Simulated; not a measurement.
AlNH₄Cl₂: several calculations on one system

**1. Relaxation**

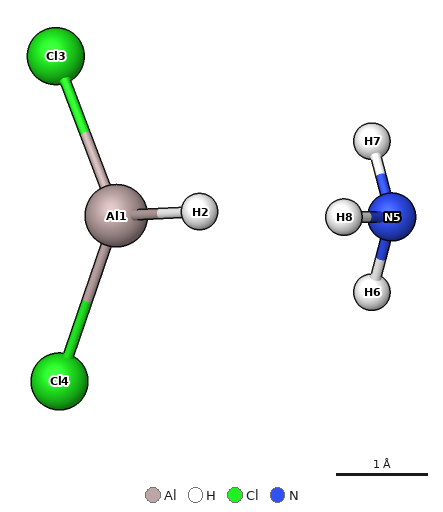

This is the input geometry for a relaxation of AlNH$_{4}$Cl$_{2}$. Style: ball-and-stick. Shown face on.

The run was meant to prepare an end point of a later path (reaction) calculation, from a guessed geometry; whether the relaxed structure still is that end point isn't judged here.

Level of theory: RKS PBE0/def2-SVP.

Input file:
```yaml
crystal:
  periodic: [false, false, false]
  atoms:
    - { symbol: Al, position_ang: [0.020743, 0.250551, -0.06053] }
    - { symbol: H, position_ang: [-0.127985, 0.321857, 1.494372] }
    - { symbol: Cl, position_ang: [1.907101, 0.347011, -0.965156] }
    - { symbol: Cl, position_ang: [-1.671113, 0.102808, -1.287526] }
    - { symbol: "N", position_ang: [0.048875, -2.502478, 1.378905] }
    - { symbol: H, position_ang: [-0.694358, -2.733419, 0.724314] }
    - { symbol: H, position_ang: [0.957485, -2.597518, 0.932119] }
    - { symbol: H, position_ang: [-0.072748, -1.534912, 1.736201] }
basis:
  gaussian: { orbitals: def2-SVP }
hamiltonian:
  xc: pbe0
relax:
  f_tol: 0.03
  max_steps: 50
```

Command:
```bash
dft run input.yaml --threads 2 --pin off --max-ram 3072MiB --backend cpu --events-out ev --progress --plain --runs-dir out
```

Q: What does the optimiser find from here?

A: The energy falls by 36.0 kcal/mol in 10 geometry steps. The largest force component goes from 1 to 0.0058 eV/Å. The atom that moves furthest after the best rigid fit is N5 (0.70 Å). By element the largest moves are N 0.70 Å, H 0.56 Å, Cl 0.45 Å, Al 0.40 Å. Some distances before and after: Al1–N5 3.107 → 2.039 Å, Al1–Cl3 2.094 → 2.140 Å, Al1–Cl4 2.095 → 2.140 Å, Al1–H2 1.564 → 1.581 Å. New bonds form, among them: Al1–N5 (3.11 → 2.04 Å). Among the angles between lasting bonds that change: Cl3–Al1–Cl4 118.5° → 114.9°, H2–Al1–Cl3 120.9° → 117.7°, H6–N5–H7 110.4° → 108.1°. The run took 23 s on 2 threads of Arm Neoverse V1 (shared host), peak memory 0.18 GiB.

History of the run:

```json
{"step": "0", "E − E(0), kcal/mol": "0.00", "largest force component, eV/Å": "1.0032"}
{"step": "1", "E − E(0), kcal/mol": "-2.55", "largest force component, eV/Å": "1.1702"}
{"step": "2", "E − E(0), kcal/mol": "-4.89", "largest force component, eV/Å": "1.9197"}
{"step": "3", "E − E(0), kcal/mol": "-8.88", "largest force component, eV/Å": "2.1975"}
{"step": "4", "E − E(0), kcal/mol": "-12.60", "largest force component, eV/Å": "1.6455"}
{"step": "5", "E − E(0), kcal/mol": "-28.92", "largest force component, eV/Å": "1.1153"}
{"step": "6", "E − E(0), kcal/mol": "-35.16", "largest force component, eV/Å": "0.2972"}
{"step": "7", "E − E(0), kcal/mol": "-35.58", "largest force component, eV/Å": "0.2638"}
{"step": "8", "E − E(0), kcal/mol": "-35.84", "largest force component, eV/Å": "0.3733"}
{"step": "9", "E − E(0), kcal/mol": "-35.95", "largest force component, eV/Å": "0.0300"}
{"step": "10", "E − E(0), kcal/mol": "-35.95", "largest force component, eV/Å": "0.0058"}
```

Final geometry:

```xyz
8

Al    0.0086   -0.0510    0.2087
H    -0.1765    0.8766    1.4757
Cl    1.9199   -0.0512   -0.7550
Cl   -1.6643   -0.2875   -1.1056
N     0.0612   -1.9497    0.9498
H    -0.6921   -2.4939    0.5228
H     0.9508   -2.3830    0.6918
H    -0.0396   -2.0063    1.9646
```

After the run, drawn alike:

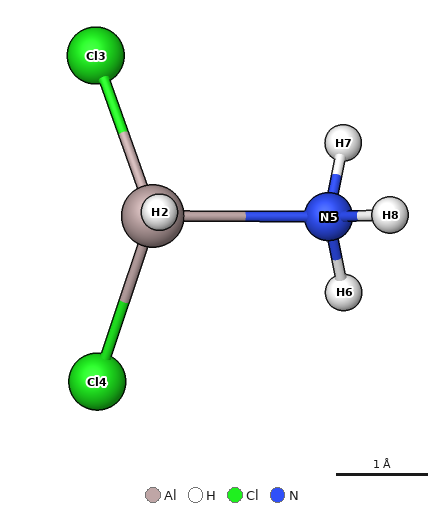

**2. Relaxation**

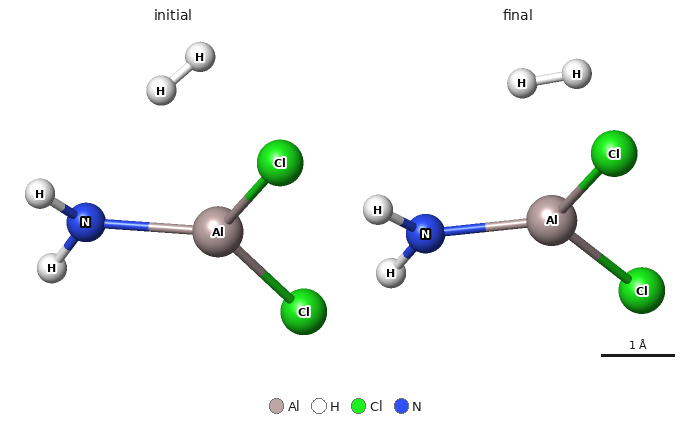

The structure of AlNH$_{4}$Cl$_{2}$ before (left) and after (right) a relaxation, at one scale.

A ball-and-stick model, seen face on.

The run was meant to prepare an end point of a later path (reaction) calculation, from a guessed geometry; whether the relaxed structure still is that end point isn't judged here.

All numbers below come from RKS PBE0/def2-SVP.

The input:
```yaml
crystal:
  periodic: [false, false, false]
  atoms:
    - { symbol: Al, position_ang: [0.054527, -0.670954, -0.394699] }
    - { symbol: H, position_ang: [0.005725, 0.217326, 2.218379] }
    - { symbol: Cl, position_ang: [1.829599, 0.375725, -0.736824] }
    - { symbol: Cl, position_ang: [-1.75348, 0.048034, -1.156329] }
    - { symbol: "N", position_ang: [0.059812, -2.243869, 0.589704] }
    - { symbol: H, position_ang: [-0.723337, -2.887371, 0.56725] }
    - { symbol: H, position_ang: [0.918021, -2.711263, 0.856456] }
    - { symbol: H, position_ang: [-0.022868, -0.473729, 2.008763] }
basis:
  gaussian: { orbitals: def2-SVP }
hamiltonian:
  xc: pbe0
relax:
  f_tol: 0.03
  max_steps: 50
```

Command:
```bash
dft run input.yaml --threads 2 --pin off --max-ram 3072MiB --backend cpu --events-out ev --progress --plain --runs-dir out
```

> What changed between the two?

The largest move after the best rigid fit is that of H2, 0.50 Å. By element the largest moves are H 0.50 Å, Cl 0.34 Å, Al 0.23 Å, N 0.22 Å. Some distances before and after: Al1–H8 2.413 → 2.301 Å, Al1–N5 1.856 → 1.759 Å, H2–H8 0.723 → 0.766 Å, Al1–Cl3 2.089 → 2.099 Å. Bond angles that change, for instance: Al1–N5–H6 121.6° → 124.5°. After 6 geometry steps the energy has fallen by 0.232 eV. Largest force component: 1.8 eV/Å at the start, 0.027 eV/Å at the end.

Limits of the set-up: the start holds two separate molecules, 2.3 Å apart at their closest, whose relative position is a soft coordinate and is computed without a dispersion correction.

**3. Path**

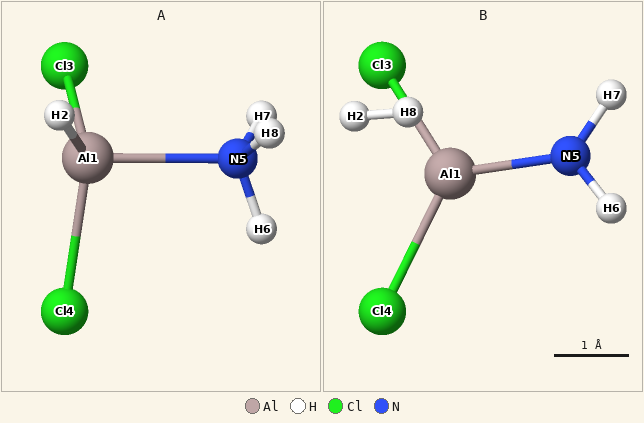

The two relaxed end points of a path for AlNH₄Cl₂. A ball-and-stick model, seen at a tilt.

All numbers below come from an electronic-structure code, RKS PBE0/def2-SVP.

Set-up: 7 movable images; climbing image; force threshold 0.03 eV/Å; iteration limit 60.

Start:
```xyz
8

Al    0.0086   -0.0494    0.2143
H    -0.1763    0.8711    1.4865
Cl    1.9199   -0.0443   -0.7495
Cl   -1.6644   -0.2784   -1.1012
N     0.0611   -1.9522    0.9446
H    -0.6922   -2.4940    0.5146
H     0.9507   -2.3842    0.6842
H    -0.0395   -2.0146    1.9592
```

End:
```xyz
8

Al    0.0895   -0.7383   -0.1721
H    -0.1656    0.5039    1.8300
Cl    1.8680    0.3272   -0.4988
Cl   -1.7196    0.0711   -0.8626
N     0.1416   -2.3882    0.4365
H    -0.6607   -3.0046    0.4952
H     0.9917   -2.8891    0.6686
H    -0.1770   -0.2280    2.0559
```

**Predict the minimum-energy path and its barrier.**

The highest point, image 5, lies 1.55 eV above the start and 0.59 eV above the end; the end is at +0.96 eV relative to the start. Breaking: Al1–H2 (1.58 → 1.80 at the top → 2.37 Å), N5–H8 (1.02 → 1.45 at the top → 2.72 Å). Forming: H2–H8 (2.93 → 0.99 at the top → 0.77 Å). The band converged in 17 iterations. The largest component of the band force went from 11 to 0.0099 eV/Å. The climbing image converged on the top of the path. Its vibrational analysis gives one imaginary mode (1128i cm⁻¹), as a transition state must have.

Energies of the converged images:

```json
{"image": "0", "path (Å)": "0.00", "E (eV)": "0.000"}
{"image": "1", "path (Å)": "0.35", "E (eV)": "0.041"}
{"image": "2", "path (Å)": "0.70", "E (eV)": "0.173"}
{"image": "3", "path (Å)": "1.05", "E (eV)": "0.435"}
{"image": "4", "path (Å)": "1.41", "E (eV)": "1.019"}
{"image": "5", "path (Å)": "1.76", "E (eV)": "1.550"}
{"image": "6", "path (Å)": "2.19", "E (eV)": "1.215"}
{"image": "7", "path (Å)": "2.63", "E (eV)": "1.000"}
{"image": "8", "path (Å)": "3.07", "E (eV)": "0.963"}
```

The geometry at the top of the path:

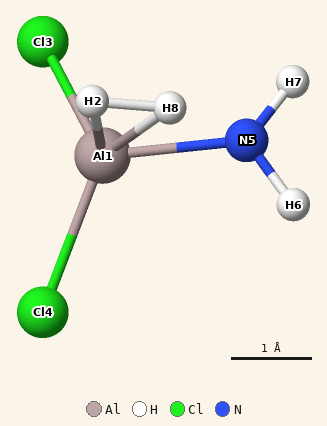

Cost: 3.8 min on 2 threads of Arm Neoverse V1, with other jobs on the host, peak memory 0.18 GiB.
